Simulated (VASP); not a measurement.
# CdTe(110): electron bands

CdTe(110) as a slab 19 Å thick, with a = 4.582 Å and b = 6.480 Å in the plane. The plot shows bands taken from a PBEsol calculation by VASP (a plane-wave cutoff of 320 eV and 5 × 4 × 1 k-points). Dots are the computed points. Zero is the top of the valence band.

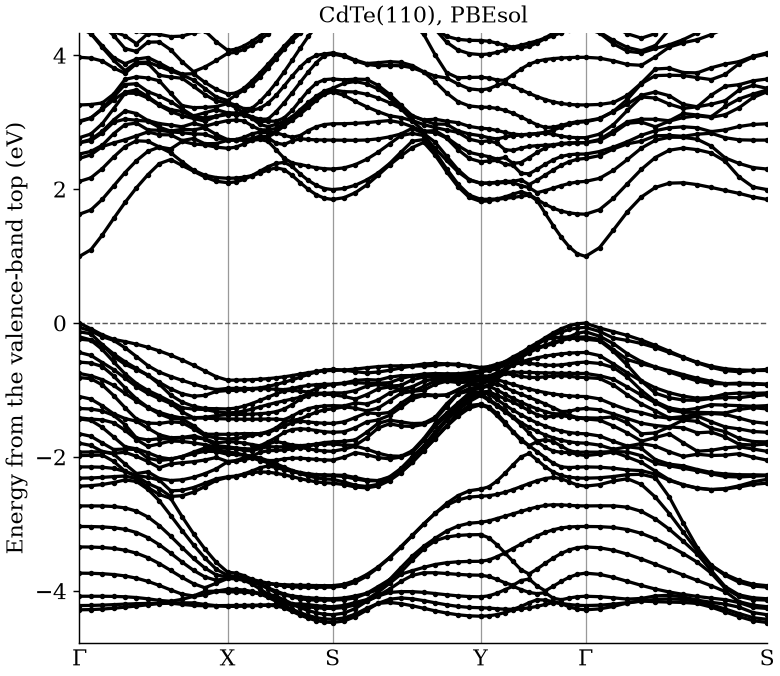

Both band edges lie at Γ on this path. The smallest gap on the path, 1.00 eV, is a vertical one to within 0.01 eV. The uppermost set of filled bands, 27 in number, spans 4.5 eV on these lines. A slab this thin needn't have the gap of the bulk. Spin–orbit coupling is left out.

| point | highest filled (eV) | lowest empty (eV) | difference (eV) |
| --- | --- | --- | --- |
| Γ | 0.00 | 1.00 | 1.00 |
| X | −0.85 | 2.10 | 2.95 |
| S | −0.69 | 1.85 | 2.54 |
| Y | −0.66 | 1.82 | 2.48 |

Run time: 3.9 min on 4 MPI ranks of AMD EPYC 9R45 (Zen 5), shared host (VASP, SCF and bands, PBEsol, CdTe, 18 atoms, k-mesh 5×4×1, cutoff 320 eV).
